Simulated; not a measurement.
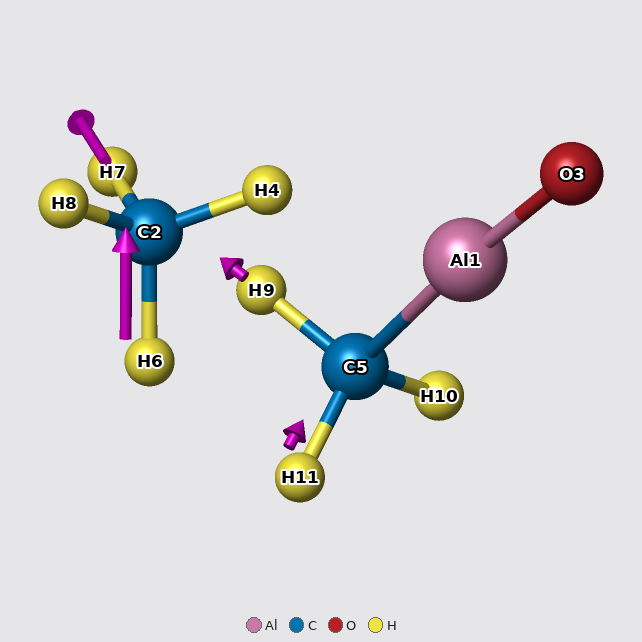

The arrows show one normal mode. Harmonic vibrations computed with RKS PBE0-D4/def2-TZVP at a stationary point of the same level.

### What kind of motion is it?

Mostly out-of-phase stretching of 2 C–H bonds.

### At what wavenumber does it lie?

3151 cm⁻¹; it is mode 26 of 27 counted from the lowest.

Run time: the PBE0-D4/def2-TZVP vibrational analysis behind this (11 atoms in its input) needed 95 s of wall time on 4 threads (processor not recorded). The program was a development build.
